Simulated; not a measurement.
**C$_{2}$H$_{6}$S$_{2}$: molecular dynamics (part 1 of 5)**

C$_{2}$H$_{6}$S$_{2}$, computed with RKS BLYP-D4/cc-pVDZ.

It belongs to a series of runs on one base structure; here: dynamics from the highest image of the converged band. Figures and captions count atoms from 1; the log counts them from 0 in places.

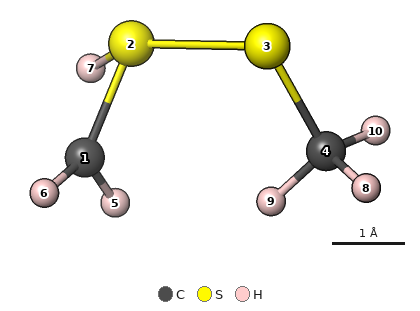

*The input geometry (ball-and-stick view, seen at a tilt; atoms are numbered from 1 in the order of the input).*

Bond lengths as drawn: C–H 1.10 to 1.11 Å, C–S 1.74 to 1.84 Å, H–S 1.50 Å and S–S 2.34 Å.

Key numbers:

```tsv
quantity	value
outcome	finished
mean temperature over the second half	1461 K
trajectory	200 steps, 100 fs
ensemble	nve
temperature in the input	100.0 K
time step	0.5 fs
potential energy (last step)	−23839.4897 eV
mean-field energy (last step)	−23838.9808 eV
largest force (length of the vector) (last step)	4.351 eV/Å
hardware	2 threads of AMD EPYC (Zen 5), 16 GiB of memory available, shared host
wall time	2 min (CPU time 3.8 min)
peak memory	0.15 GiB
```

So short a trajectory is not equilibrated.

The input:
```yaml
crystal:
  periodic: [false, false, false]
  atoms:
    - { symbol: C, position_ang: [-1.277168, 1.217566, -0.106543] }
    - { symbol: S, position_ang: [0.403309, 1.652274, 0.03665] }
    - { symbol: S, position_ang: [1.64865, -0.026831, 1.080778] }
    - { symbol: C, position_ang: [0.91392, -1.475318, 0.211938] }
    - { symbol: H, position_ang: [-1.593508, 0.59747, -0.957368] }
    - { symbol: H, position_ang: [-1.93784, 1.254728, 0.778013] }
    - { symbol: H, position_ang: [-0.337972, 2.055329, -1.203969] }
    - { symbol: H, position_ang: [0.919638, -2.331328, 0.914677] }
    - { symbol: H, position_ang: [-0.143291, -1.256167, -0.052567] }
    - { symbol: H, position_ang: [1.487363, -1.739022, -0.698609] }
basis:
  gaussian: { orbitals: cc-pVDZ }
hamiltonian:
  xc: blyp
  dispersion: d4
md:
  timestep: 0.5
  n_steps: 200
  ensemble: nve
  temperature: 100.0
  initial_velocities: maxwell_boltzmann
  seed: 5211
```

Run as:
```bash
dft run input.yaml --threads 2 --pin off --max-ram 3072MiB --backend cpu --events-out ev --progress --plain --runs-dir out
```

Output:
```
Engine: dft, x86_64-unknown-linux-gnu
Functional definition: BLYP
  parameter beta = 0.0042
  parameter a = 0.04918
  parameter b = 0.132
  parameter c = 0.2533
  parameter d = 0.349
  exchange = b88_x(beta = beta)
  correlation = lyp_c(a = a, b = b, c = c, d = d)
1210 factors; their error is unknown
mean field evaluation 1: about -23824.7584 eV, gradient 7.2e1 eV
mean field evaluation 2: about -23779.2610 eV, gradient 1.3e2 eV
mean field evaluation 4: about -23835.8231 eV, gradient 2.5e1 eV
mean field evaluation 8: about -23838.2239 eV, gradient 5.5e-1 eV
mean field evaluation 16: about -23838.1774 eV, gradient 4.1e-4 eV
mean field -23838.17744307 eV, -876.0368629358 hartree, gradient 1.1e-5 eV, S^2 0.000000; 0 other end points of the search recorded, 0 dependent functions left out
the calculation of the forces begins
reference -23838.17776438 eV, -876.0368747437 hartree; 25, 25 occupied and 69, 69 virtual orbitals, 1210 factors
md step     0: t =     0.00 fs  T =   100.0 K  F+E_penalty+E_count = -23838.66892265 eV  E_kin = 0.103408 eV  conserved = -23838.56551465 eV  (31 SCF iters)
these checks for a lower state are left out or cut short: starts, cluster_reference, orbital_swaps, neighbouring_geometries, increment
1210 factors; their error is unknown
mean field -23838.17376725 eV, -876.0367278519 hartree, gradient 1.4e-5 eV, S^2 0.000000; 0 other end points of the search recorded, 0 dependent functions left out
the calculation of the forces begins
reference -23838.17408816 eV, -876.0367396453 hartree; 25, 25 occupied and 69, 69 virtual orbitals, 1210 factors
md step     1: t =     0.50 fs  T =    96.6 K  F+E_penalty+E_count = -23838.66531658 eV  E_kin = 0.099867 eV  conserved = -23838.56544988 eV  (34 SCF iters)
[... from here on the SCF iterations and repeated set-up lines of each step are left out, up to the last step ...]
md step     2: t =     1.00 fs  T =    87.0 K  F+E_penalty+E_count = -23838.65522954 eV  E_kin = 0.089957 eV  conserved = -23838.56527255 eV  (33 SCF iters)
md step     3: t =     1.50 fs  T =    73.9 K  F+E_penalty+E_count = -23838.64144948 eV  E_kin = 0.076415 eV  conserved = -23838.56503432 eV  (34 SCF iters)
md step     4: t =     2.00 fs  T =    60.8 K  F+E_penalty+E_count = -23838.62771225 eV  E_kin = 0.062905 eV  conserved = -23838.56480732 eV  (34 SCF iters)
md step     5: t =     2.50 fs  T =    51.2 K  F+E_penalty+E_count = -23838.61757573 eV  E_kin = 0.052916 eV  conserved = -23838.56466011 eV  (34 SCF iters)
md step     6: t =     3.00 fs  T =    47.1 K  F+E_penalty+E_count = -23838.61334958 eV  E_kin = 0.048716 eV  conserved = -23838.56463360 eV  (25 SCF iters)
md step     7: t =     3.50 fs  T =    49.1 K  F+E_penalty+E_count = -23838.61545800 eV  E_kin = 0.050732 eV  conserved = -23838.56472592 eV  (27 SCF iters)
md step     8: t =     4.00 fs  T =    55.7 K  F+E_penalty+E_count = -23838.62246407 eV  E_kin = 0.057569 eV  conserved = -23838.56489529 eV  (35 SCF iters)
md step     9: t =     4.50 fs  T =    64.4 K  F+E_penalty+E_count = -23838.63171372 eV  E_kin = 0.066635 eV  conserved = -23838.56507846 eV  (34 SCF iters)
md step    10: t =     5.00 fs  T =    72.6 K  F+E_penalty+E_count = -23838.64032148 eV  E_kin = 0.075108 eV  conserved = -23838.56521372 eV  (34 SCF iters)
md step    11: t =     5.50 fs  T =    78.2 K  F+E_penalty+E_count = -23838.64614139 eV  E_kin = 0.080882 eV  conserved = -23838.56525928 eV  (32 SCF iters)
md step    12: t =     6.00 fs  T =    80.5 K  F+E_penalty+E_count = -23838.64843927 eV  E_kin = 0.083239 eV  conserved = -23838.56520046 eV  (32 SCF iters)
md step    13: t =     6.50 fs  T =    80.3 K  F+E_penalty+E_count = -23838.64812952 eV  E_kin = 0.083078 eV  conserved = -23838.56505120 eV  (32 SCF iters)
md step    14: t =     7.00 fs  T =    80.0 K  F+E_penalty+E_count = -23838.64755379 eV  E_kin = 0.082704 eV  conserved = -23838.56484990 eV  (32 SCF iters)
md step    15: t =     7.50 fs  T =    82.4 K  F+E_penalty+E_count = -23838.64986907 eV  E_kin = 0.085219 eV  conserved = -23838.56465037 eV  (32 SCF iters)
md step    16: t =     8.00 fs  T =    90.6 K  F+E_penalty+E_count = -23838.65819871 eV  E_kin = 0.093693 eV  conserved = -23838.56450595 eV  (33 SCF iters)
md step    17: t =     8.50 fs  T =   106.7 K  F+E_penalty+E_count = -23838.67479933 eV  E_kin = 0.110349 eV  conserved = -23838.56445013 eV  (32 SCF iters)
md step    18: t =     9.00 fs  T =   131.6 K  F+E_penalty+E_count = -23838.70054461 eV  E_kin = 0.136063 eV  conserved = -23838.56448162 eV  (32 SCF iters)
md step    19: t =     9.50 fs  T =   164.8 K  F+E_penalty+E_count = -23838.73495295 eV  E_kin = 0.170390 eV  conserved = -23838.56456250 eV  (31 SCF iters)
md step    20: t =    10.00 fs  T =   205.2 K  F+E_penalty+E_count = -23838.77678610 eV  E_kin = 0.212156 eV  conserved = -23838.56462967 eV  (32 SCF iters, 3 dispersion substeps)
md step    21: t =    10.50 fs  T =   251.8 K  F+E_penalty+E_count = -23838.82503064 eV  E_kin = 0.260413 eV  conserved = -23838.56461737 eV  (32 SCF iters, 3 dispersion substeps)
md step    22: t =    11.00 fs  T =   305.1 K  F+E_penalty+E_count = -23838.87994072 eV  E_kin = 0.315465 eV  conserved = -23838.56447558 eV  (31 SCF iters, 3 dispersion substeps)
md step    23: t =    11.50 fs  T =   367.1 K  F+E_penalty+E_count = -23838.94382390 eV  E_kin = 0.379638 eV  conserved = -23838.56418599 eV  (31 SCF iters, 3 dispersion substeps)
md step    24: t =    12.00 fs  T =   442.4 K  F+E_penalty+E_count = -23839.02128664 eV  E_kin = 0.457510 eV  conserved = -23838.56377644 eV  (31 SCF iters, 3 dispersion substeps)
md step    25: t =    12.50 fs  T =   537.1 K  F+E_penalty+E_count = -23839.11869284 eV  E_kin = 0.555363 eV  conserved = -23838.56333029 eV  (31 SCF iters, 3 dispersion substeps)
md step    26: t =    13.00 fs  T =   657.6 K  F+E_penalty+E_count = -23839.24294261 eV  E_kin = 0.679973 eV  conserved = -23838.56296984 eV  (31 SCF iters, 3 dispersion substeps)
md step    27: t =    13.50 fs  T =   810.4 K  F+E_penalty+E_count = -23839.40081822 eV  E_kin = 0.837990 eV  conserved = -23838.56282774 eV  (31 SCF iters, 3 dispersion substeps)
md step    28: t =    14.00 fs  T =  1000.6 K  F+E_penalty+E_count = -23839.59779457 eV  E_kin = 1.034673 eV  conserved = -23838.56312195 eV  (31 SCF iters, 3 dispersion substeps)
md step    29: t =    14.50 fs  T =  1226.5 K  F+E_penalty+E_count = -23839.83232942 eV  E_kin = 1.268273 eV  conserved = -23838.56405625 eV  (31 SCF iters, 3 dispersion substeps)
md step    30: t =    15.00 fs  T =  1476.4 K  F+E_penalty+E_count = -23840.09238896 eV  E_kin = 1.526715 eV  conserved = -23838.56567436 eV  (31 SCF iters, 3 dispersion substeps)
md step    31: t =    15.50 fs  T =  1729.5 K  F+E_penalty+E_count = -23840.35626261 eV  E_kin = 1.788469 eV  conserved = -23838.56779312 eV  (31 SCF iters, 3 dispersion substeps)
md step    32: t =    16.00 fs  T =  1958.8 K  F+E_penalty+E_count = -23840.59547400 eV  E_kin = 2.025578 eV  conserved = -23838.56989643 eV  (30 SCF iters, 3 dispersion substeps)
md step    33: t =    16.50 fs  T =  2137.8 K  F+E_penalty+E_count = -23840.78179995 eV  E_kin = 2.210638 eV  conserved = -23838.57116153 eV  (30 SCF iters, 3 dispersion substeps)
md step    34: t =    17.00 fs  T =  2250.6 K  F+E_penalty+E_count = -23840.89825331 eV  E_kin = 2.327346 eV  conserved = -23838.57090754 eV  (30 SCF iters, 3 dispersion substeps)
md step    35: t =    17.50 fs  T =  2300.0 K  F+E_penalty+E_count = -23840.94780087 eV  E_kin = 2.378389 eV  conserved = -23838.56941220 eV  (30 SCF iters, 3 dispersion substeps)
md step    36: t =    18.00 fs  T =  2303.0 K  F+E_penalty+E_count = -23840.94954875 eV  E_kin = 2.381468 eV  conserved = -23838.56808066 eV  (28 SCF iters, 3 dispersion substeps)
md step    37: t =    18.50 fs  T =  2275.5 K  F+E_penalty+E_count = -23840.92109767 eV  E_kin = 2.353034 eV  conserved = -23838.56806366 eV  (30 SCF iters, 3 dispersion substeps)
md step    38: t =    19.00 fs  T =  2219.6 K  F+E_penalty+E_count = -23840.86420064 eV  E_kin = 2.295275 eV  conserved = -23838.56892593 eV  (30 SCF iters, 3 dispersion substeps)
md step    39: t =    19.50 fs  T =  2127.7 K  F+E_penalty+E_count = -23840.76966371 eV  E_kin = 2.200254 eV  conserved = -23838.56940985 eV  (30 SCF iters, 3 dispersion substeps)
md step    40: t =    20.00 fs  T =  1995.8 K  F+E_penalty+E_count = -23840.63278505 eV  E_kin = 2.063845 eV  conserved = -23838.56894007 eV  (30 SCF iters, 3 dispersion substeps)
md step    41: t =    20.50 fs  T =  1830.8 K  F+E_penalty+E_count = -23840.46099942 eV  E_kin = 1.893163 eV  conserved = -23838.56783666 eV  (30 SCF iters, 3 dispersion substeps)
md step    42: t =    21.00 fs  T =  1647.4 K  F+E_penalty+E_count = -23840.27017555 eV  E_kin = 1.703532 eV  conserved = -23838.56664376 eV  (31 SCF iters, 3 dispersion substeps)
md step    43: t =    21.50 fs  T =  1462.1 K  F+E_penalty+E_count = -23840.07757132 eV  E_kin = 1.511893 eV  conserved = -23838.56567800 eV  (31 SCF iters, 3 dispersion substeps)
md step    44: t =    22.00 fs  T =  1288.6 K  F+E_penalty+E_count = -23839.89751737 eV  E_kin = 1.332518 eV  conserved = -23838.56499959 eV  (32 SCF iters, 3 dispersion substeps)
md step    45: t =    22.50 fs  T =  1137.1 K  F+E_penalty+E_count = -23839.74037578 eV  E_kin = 1.175831 eV  conserved = -23838.56454513 eV  (32 SCF iters, 3 dispersion substeps)
md step    46: t =    23.00 fs  T =  1014.2 K  F+E_penalty+E_count = -23839.61299218 eV  E_kin = 1.048767 eV  conserved = -23838.56422500 eV  (32 SCF iters, 3 dispersion substeps)
md step    47: t =    23.50 fs  T =   924.3 K  F+E_penalty+E_count = -23839.51975839 eV  E_kin = 0.955785 eV  conserved = -23838.56397377 eV  (31 SCF iters, 3 dispersion substeps)
md step    48: t =    24.00 fs  T =   870.5 K  F+E_penalty+E_count = -23839.46397367 eV  E_kin = 0.900186 eV  conserved = -23838.56378739 eV  (31 SCF iters, 3 dispersion substeps)
md step    49: t =    24.50 fs  T =   855.4 K  F+E_penalty+E_count = -23839.44828012 eV  E_kin = 0.884566 eV  conserved = -23838.56371401 eV  (31 SCF iters, 3 dispersion substeps)
md step    50: t =    25.00 fs  T =   880.1 K  F+E_penalty+E_count = -23839.47395260 eV  E_kin = 0.910141 eV  conserved = -23838.56381113 eV  (31 SCF iters, 3 dispersion substeps)
md step    51: t =    25.50 fs  T =   943.8 K  F+E_penalty+E_count = -23839.54004854 eV  E_kin = 0.975915 eV  conserved = -23838.56413326 eV  (31 SCF iters, 3 dispersion substeps)
md step    52: t =    26.00 fs  T =  1042.3 K  F+E_penalty+E_count = -23839.64254733 eV  E_kin = 1.077781 eV  conserved = -23838.56476616 eV  (31 SCF iters, 3 dispersion substeps)
md step    53: t =    26.50 fs  T =  1167.0 K  F+E_penalty+E_count = -23839.77256942 eV  E_kin = 1.206721 eV  conserved = -23838.56584795 eV  (31 SCF iters, 3 dispersion substeps)
md step    54: t =    27.00 fs  T =  1302.1 K  F+E_penalty+E_count = -23839.91403232 eV  E_kin = 1.346478 eV  conserved = -23838.56755443 eV  (31 SCF iters, 3 dispersion substeps)
md step    55: t =    27.50 fs  T =  1423.3 K  F+E_penalty+E_count = -23840.04187994 eV  E_kin = 1.471841 eV  conserved = -23838.57003917 eV  (31 SCF iters, 3 dispersion substeps)
md step    56: t =    28.00 fs  T =  1497.2 K  F+E_penalty+E_count = -23840.12134238 eV  E_kin = 1.548210 eV  conserved = -23838.57313260 eV  (31 SCF iters, 3 dispersion substeps)
md step    57: t =    28.50 fs  T =  1486.2 K  F+E_penalty+E_count = -23840.11248858 eV  E_kin = 1.536835 eV  conserved = -23838.57565314 eV  (30 SCF iters, 3 dispersion substeps)
md step    58: t =    29.00 fs  T =  1368.3 K  F+E_penalty+E_count = -23839.98978398 eV  E_kin = 1.414922 eV  conserved = -23838.57486168 eV  (30 SCF iters, 3 dispersion substeps)
md step    59: t =    29.50 fs  T =  1173.0 K  F+E_penalty+E_count = -23839.78125018 eV  E_kin = 1.213009 eV  conserved = -23838.56824138 eV  (30 SCF iters, 3 dispersion substeps)
md step    60: t =    30.00 fs  T =  1003.4 K  F+E_penalty+E_count = -23839.59661893 eV  E_kin = 1.037641 eV  conserved = -23838.55897802 eV  (30 SCF iters, 3 dispersion substeps)
md step    61: t =    30.50 fs  T =   982.6 K  F+E_penalty+E_count = -23839.57269163 eV  E_kin = 1.016068 eV  conserved = -23838.55662368 eV  (30 SCF iters, 3 dispersion substeps)
md step    62: t =    31.00 fs  T =  1139.3 K  F+E_penalty+E_count = -23839.74242638 eV  E_kin = 1.178088 eV  conserved = -23838.56433814 eV  (30 SCF iters, 3 dispersion substeps)
md step    63: t =    31.50 fs  T =  1374.1 K  F+E_penalty+E_count = -23839.99445776 eV  E_kin = 1.420899 eV  conserved = -23838.57355829 eV  (30 SCF iters, 3 dispersion substeps)
md step    64: t =    32.00 fs  T =  1556.8 K  F+E_penalty+E_count = -23840.18704336 eV  E_kin = 1.609893 eV  conserved = -23838.57715066 eV  (29 SCF iters, 3 dispersion substeps)
md step    65: t =    32.50 fs  T =  1621.7 K  F+E_penalty+E_count = -23840.25259688 eV  E_kin = 1.676928 eV  conserved = -23838.57566913 eV  (30 SCF iters, 3 dispersion substeps)
md step    66: t =    33.00 fs  T =  1574.0 K  F+E_penalty+E_count = -23840.19994269 eV  E_kin = 1.627655 eV  conserved = -23838.57228788 eV  (31 SCF iters, 3 dispersion substeps)
md step    67: t =    33.50 fs  T =  1453.7 K  F+E_penalty+E_count = -23840.07224834 eV  E_kin = 1.503275 eV  conserved = -23838.56897293 eV  (31 SCF iters, 3 dispersion substeps)
md step    68: t =    34.00 fs  T =  1306.0 K  F+E_penalty+E_count = -23839.91685742 eV  E_kin = 1.350518 eV  conserved = -23838.56633947 eV  (31 SCF iters, 3 dispersion substeps)
md step    69: t =    34.50 fs  T =  1169.3 K  F+E_penalty+E_count = -23839.77366469 eV  E_kin = 1.209166 eV  conserved = -23838.56449880 eV  (31 SCF iters, 3 dispersion substeps)
md step    70: t =    35.00 fs  T =  1070.7 K  F+E_penalty+E_count = -23839.67069216 eV  E_kin = 1.107206 eV  conserved = -23838.56348599 eV  (31 SCF iters, 3 dispersion substeps)
md step    71: t =    35.50 fs  T =  1024.1 K  F+E_penalty+E_count = -23839.62227389 eV  E_kin = 1.058993 eV  conserved = -23838.56328043 eV  (31 SCF iters, 3 dispersion substeps)
md step    72: t =    36.00 fs  T =  1031.8 K  F+E_penalty+E_count = -23839.63077681 eV  E_kin = 1.067014 eV  conserved = -23838.56376315 eV  (31 SCF iters, 3 dispersion substeps)
md step    73: t =    36.50 fs  T =  1087.1 K  F+E_penalty+E_count = -23839.68873132 eV  E_kin = 1.124119 eV  conserved = -23838.56461206 eV  (32 SCF iters, 3 dispersion substeps)
md step    74: t =    37.00 fs  T =  1177.5 K  F+E_penalty+E_count = -23839.78304490 eV  E_kin = 1.217594 eV  conserved = -23838.56545127 eV  (32 SCF iters, 3 dispersion substeps)
md step    75: t =    37.50 fs  T =  1290.5 K  F+E_penalty+E_count = -23839.90055660 eV  E_kin = 1.334493 eV  conserved = -23838.56606323 eV  (32 SCF iters, 3 dispersion substeps)
md step    76: t =    38.00 fs  T =  1416.8 K  F+E_penalty+E_count = -23840.03150106 eV  E_kin = 1.465036 eV  conserved = -23838.56646462 eV  (32 SCF iters, 3 dispersion substeps)
md step    77: t =    38.50 fs  T =  1550.1 K  F+E_penalty+E_count = -23840.16972537 eV  E_kin = 1.602879 eV  conserved = -23838.56684635 eV  (32 SCF iters, 3 dispersion substeps)
md step    78: t =    39.00 fs  T =  1685.1 K  F+E_penalty+E_count = -23840.31004690 eV  E_kin = 1.742512 eV  conserved = -23838.56753467 eV  (32 SCF iters, 3 dispersion substeps)
md step    79: t =    39.50 fs  T =  1812.1 K  F+E_penalty+E_count = -23840.44274758 eV  E_kin = 1.873901 eV  conserved = -23838.56884688 eV  (31 SCF iters, 3 dispersion substeps)
md step    80: t =    40.00 fs  T =  1913.2 K  F+E_penalty+E_count = -23840.54924806 eV  E_kin = 1.978420 eV  conserved = -23838.57082793 eV  (30 SCF iters, 3 dispersion substeps)
md step    81: t =    40.50 fs  T =  1963.3 K  F+E_penalty+E_count = -23840.60300080 eV  E_kin = 2.030168 eV  conserved = -23838.57283311 eV  (31 SCF iters, 3 dispersion substeps)
md step    82: t =    41.00 fs  T =  1941.0 K  F+E_penalty+E_count = -23840.58031703 eV  E_kin = 2.007197 eV  conserved = -23838.57312044 eV  (31 SCF iters, 3 dispersion substeps)
md step    83: t =    41.50 fs  T =  1852.6 K  F+E_penalty+E_count = -23840.48545288 eV  E_kin = 1.915782 eV  conserved = -23838.56967111 eV  (31 SCF iters, 3 dispersion substeps)
md step    84: t =    42.00 fs  T =  1752.2 K  F+E_penalty+E_count = -23840.37540984 eV  E_kin = 1.811943 eV  conserved = -23838.56346649 eV  (31 SCF iters, 3 dispersion substeps)
md step    85: t =    42.50 fs  T =  1721.2 K  F+E_penalty+E_count = -23840.34017710 eV  E_kin = 1.779830 eV  conserved = -23838.56034754 eV  (31 SCF iters, 3 dispersion substeps)
md step    86: t =    43.00 fs  T =  1796.3 K  F+E_penalty+E_count = -23840.42199757 eV  E_kin = 1.857542 eV  conserved = -23838.56445563 eV  (30 SCF iters, 3 dispersion substeps)
md step    87: t =    43.50 fs  T =  1924.7 K  F+E_penalty+E_count = -23840.56198356 eV  E_kin = 1.990344 eV  conserved = -23838.57163937 eV  (30 SCF iters, 3 dispersion substeps)
md step    88: t =    44.00 fs  T =  2010.4 K  F+E_penalty+E_count = -23840.65446948 eV  E_kin = 2.078902 eV  conserved = -23838.57556726 eV  (30 SCF iters, 3 dispersion substeps)
md step    89: t =    44.50 fs  T =  1991.6 K  F+E_penalty+E_count = -23840.63434210 eV  E_kin = 2.059441 eV  conserved = -23838.57490110 eV  (30 SCF iters, 3 dispersion substeps)
md step    90: t =    45.00 fs  T =  1866.4 K  F+E_penalty+E_count = -23840.50183794 eV  E_kin = 1.930050 eV  conserved = -23838.57178804 eV  (30 SCF iters, 3 dispersion substeps)
md step    91: t =    45.50 fs  T =  1670.9 K  F+E_penalty+E_count = -23840.29621051 eV  E_kin = 1.727833 eV  conserved = -23838.56837774 eV  (30 SCF iters, 3 dispersion substeps)
md step    92: t =    46.00 fs  T =  1449.6 K  F+E_penalty+E_count = -23840.06477122 eV  E_kin = 1.498988 eV  conserved = -23838.56578358 eV  (31 SCF iters, 3 dispersion substeps)
md step    93: t =    46.50 fs  T =  1238.5 K  F+E_penalty+E_count = -23839.84505336 eV  E_kin = 1.280708 eV  conserved = -23838.56434517 eV  (31 SCF iters, 3 dispersion substeps)
md step    94: t =    47.00 fs  T =  1058.2 K  F+E_penalty+E_count = -23839.65814321 eV  E_kin = 1.094225 eV  conserved = -23838.56391834 eV  (31 SCF iters, 3 dispersion substeps)
md step    95: t =    47.50 fs  T =   914.7 K  F+E_penalty+E_count = -23839.50998445 eV  E_kin = 0.945901 eV  conserved = -23838.56408345 eV  (34 SCF iters, 3 dispersion substeps)
md step    96: t =    48.00 fs  T =   806.0 K  F+E_penalty+E_count = -23839.39788452 eV  E_kin = 0.833484 eV  conserved = -23838.56440087 eV  (33 SCF iters, 3 dispersion substeps)
md step    97: t =    48.50 fs  T =   727.7 K  F+E_penalty+E_count = -23839.31707824 eV  E_kin = 0.752510 eV  conserved = -23838.56456812 eV  (33 SCF iters, 3 dispersion substeps)
md step    98: t =    49.00 fs  T =   677.4 K  F+E_penalty+E_count = -23839.26500154 eV  E_kin = 0.700523 eV  conserved = -23838.56447827 eV  (33 SCF iters, 3 dispersion substeps)
md step    99: t =    49.50 fs  T =   656.4 K  F+E_penalty+E_count = -23839.24296802 eV  E_kin = 0.678774 eV  conserved = -23838.56419421 eV  (33 SCF iters, 3 dispersion substeps)
md step   100: t =    50.00 fs  T =   668.7 K  F+E_penalty+E_count = -23839.25537075 eV  E_kin = 0.691488 eV  conserved = -23838.56388312 eV  (31 SCF iters, 3 dispersion substeps)
md step   101: t =    50.50 fs  T =   719.2 K  F+E_penalty+E_count = -23839.30743627 eV  E_kin = 0.743662 eV  conserved = -23838.56377439 eV  (31 SCF iters, 3 dispersion substeps)
md step   102: t =    51.00 fs  T =   810.0 K  F+E_penalty+E_count = -23839.40180704 eV  E_kin = 0.837629 eV  conserved = -23838.56417801 eV  (32 SCF iters, 3 dispersion substeps)
```
